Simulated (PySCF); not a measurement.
Run report: C4H3F3O3, NMR shielding calculation

- system: C4H3F3O3
- method: GIAO PBE0/pcSseg-1 NMR shielding, non-relativistic, gas phase (PySCF 2.14.0)

The geometry comes from this level: GFN2-xTB. Figures and captions count atoms from 1; the log counts them from 0 in places.

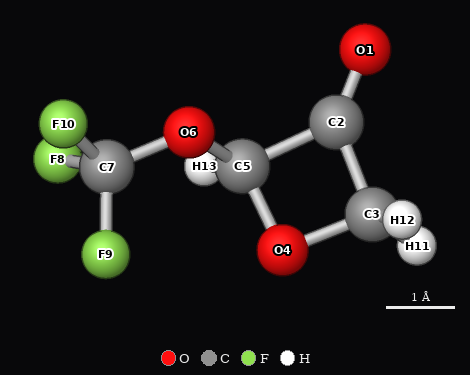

Fig. 1: The input geometry (ball-and-stick view, seen at a tilt; atoms are numbered from 1 in the order of the input).

### Input file
```
{"job": {"kind": "nmr", "xc": "PBE0", "basis": "pcSseg-1"}, "charge": 0, "multiplicity": 1}
O      0.608660     2.249134     0.929095
C      0.812622     1.162602     0.506989
C      1.930662     0.147063     0.512592
O      1.144618    -0.720442    -0.318597
C      0.028809     0.140919    -0.339996
O     -1.094563    -0.362842     0.358559
C     -1.828767    -1.269819    -0.282449
F     -2.276499    -0.835146    -1.471823
F     -1.188191    -2.413300    -0.532197
F     -2.890410    -1.562388     0.453585
H      2.862783     0.454846     0.032764
H      2.142740    -0.294660     1.490250
H     -0.256853     0.443272    -1.356500
```

The first line tells a small driver script what to run in PySCF; the rest is the geometry in Å.

Command:
```bash
OMP_NUM_THREADS=1 python <driver script> task.json out
```

### Output
```
coarse grid: 12720 points
cycle   1  E = -678.2158209277  dE =  2.185e+00  |g| = 1.343e+00  |ddm| = 3.330e+00
cycle   2  E = -677.5476889774  dE =  6.681e-01  |g| = 2.374e+00  |ddm| = 2.403e+00
cycle   3  E = -678.5075810350  dE = -9.599e-01  |g| = 3.650e-01  |ddm| = 1.837e+00
cycle   4  E = -678.5304191644  dE = -2.284e-02  |g| = 1.014e-01  |ddm| = 2.898e-01
cycle   5  E = -678.5320245253  dE = -1.605e-03  |g| = 2.357e-02  |ddm| = 7.434e-02
cycle   6  E = -678.5321051700  dE = -8.064e-05  |g| = 1.024e-02  |ddm| = 1.932e-02
cycle   7  E = -678.5321229318  dE = -1.776e-05  |g| = 1.972e-03  |ddm| = 7.426e-03
cycle   8  E = -678.5321235820  dE = -6.502e-07  |g| = 6.055e-04  |ddm| = 1.924e-03
final grid: 129384 points
cycle   9  E = -678.6426413711  dE = -2.741e-05  |g| = 1.639e-02  |ddm| = 2.533e-02
cycle  10  E = -678.6425365572  dE =  1.048e-04  |g| = 2.926e-02  |ddm| = 2.581e-02
cycle  11  E = -678.6426856547  dE = -1.491e-04  |g| = 3.502e-03  |ddm| = 1.863e-02
cycle  12  E = -678.6426877621  dE = -2.107e-06  |g| = 3.052e-04  |ddm| = 2.367e-03
cycle  13  E = -678.6426877730  dE = -1.093e-08  |g| = 2.010e-04  |ddm| = 3.597e-04
cycle  14  E = -678.6426877802  dE = -7.121e-09  |g| = 3.974e-05  |ddm| = 1.494e-04
cycle  15  E = -678.6426877804  dE = -2.369e-10  |g| = 1.395e-05  |ddm| = 3.619e-05
```

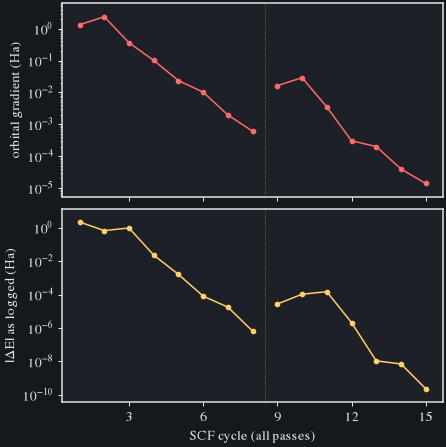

Fig. 2: Convergence of the self-consistent field: orbital gradient and size of the energy change against the SCF cycle. The dotted line marks the change from a coarse to the final integration grid. The first 8 cycles use a coarse grid, the final grid takes over at cycle 9, and the field converges after 15 cycles in all.

```
converged SCF energy = -678.6426877804

GIAO shielding tensors (ppm)
atom      isotropic    diamagn.    paramagn.     s11        s22        s33       span
  0 O     -334.439     396.668    -731.107   -898.409   -414.885    309.977   1208.386
  1 C      -12.823     250.306    -263.128   -102.301    -17.975     81.808    184.109
  2 C       92.997     252.344    -159.347     42.012     93.889    143.089    101.077
  3 O      266.600     396.679    -130.079    178.527    271.715    349.558    171.031
  4 C       69.832     247.332    -177.500     28.708     65.959    114.828     86.120
  5 O      172.320     401.014    -228.694    138.204    176.173    202.583     64.378
  6 C       56.542     236.304    -179.763     52.025     54.817     62.783     10.758
  7 F      253.245     472.075    -218.830    166.483    227.921    365.332    198.848
  8 F      237.970     472.002    -234.032    166.056    202.980    344.874    178.818
  9 F      244.907     467.481    -222.574    180.497    203.517    350.708    170.211
 10 H       26.165      27.781      -1.616     22.921     24.685     30.889      7.968
 11 H       25.924      28.420      -2.496     22.492     23.958     31.322      8.830
 12 H       25.197      30.516      -5.319     20.978     26.844     27.769      6.790
```

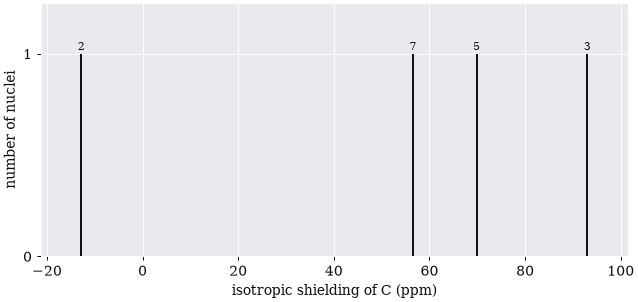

Fig. 3: Isotropic shieldings of the carbon nuclei in this fixed geometry, labelled by atom number; shielding grows to the right, so chemical shift grows to the left. The least shielded is C2 (−12.8 ppm), the most shielded C3 (93.0 ppm).

### Summary

- outcome: converged
- total energy: −678.642688 hartree
- HOMO: −8.47 eV
- LUMO: −1.89 eV
- dipole moment: 2.59 D
- isotropic shielding, O: −334.4 to 266.6 ppm
- isotropic shielding, C: −12.8 to 93.0 ppm
- isotropic shielding, F: 238.0 to 253.2 ppm
- isotropic shielding, H: 25.2 to 26.2 ppm
- hardware: 1 CPU thread, shared host
- wall time: 27 s
- peak memory: 0.84 GiB

Hardware used: one thread of Arm Neoverse V1. The machine was shared with other jobs.
